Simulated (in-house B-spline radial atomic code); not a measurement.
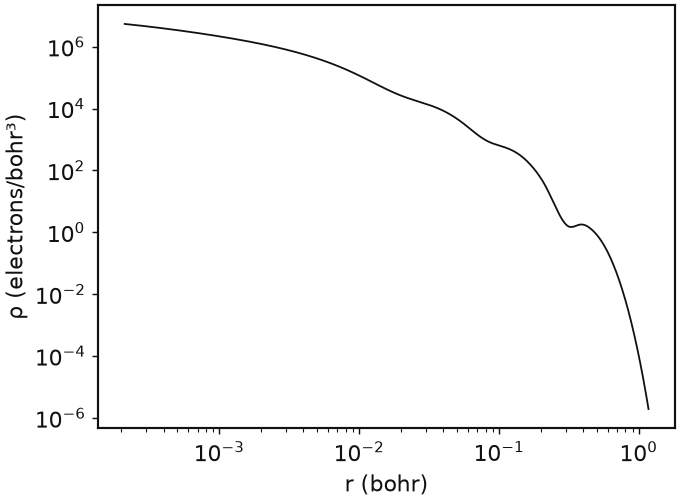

Am⁷⁵⁺ (Z = 95, 20 electrons); electrons: [Ar] 3d1 5f1 (3d3/2: 1, 5f7/2: 1). Level of theory: Dirac-Hartree-Fock, average of configuration, Fermi nucleus, basis-set limit. Computed with an in-house B-spline radial code.

```
Z = 95
electrons = 20.0
configuration = 1s2 2s2 2p6 3s2 3p6 3d-1 5f+1
hamiltonian = dirac
method = hf
spin_polarised = False
nucleus = fermi
rms_radius = 5.9048
mass_number = 243
atomic_mass = 243.061379889
speed_of_light = 137.035999084
```

The plot shows the electron density ρ(r) on a logarithmic scale.

Q: What does the plot show?

Answer: The density falls from 5.4×10⁶ electrons/bohr³ at the inner end (r = 0.00021 bohr) to 0.001 at r = 0.891 bohr, a common measure of the size of an atom or ion. The highest occupied orbital, 5f7/2 (⟨r⟩ = 0.403 bohr, −3210 eV), is also the most diffuse and sets the fall-off far out: over the last part drawn ln ρ falls by 23 per bohr, against 2√(−2ε) = 31 for the pure exponential. The steps in the slope mark the shells; the radial density has its minima at 0.018, 0.086 and 0.31 bohr.

Time and hardware: the run behind this needed 0.64 s of wall time on one thread (processor not recorded).
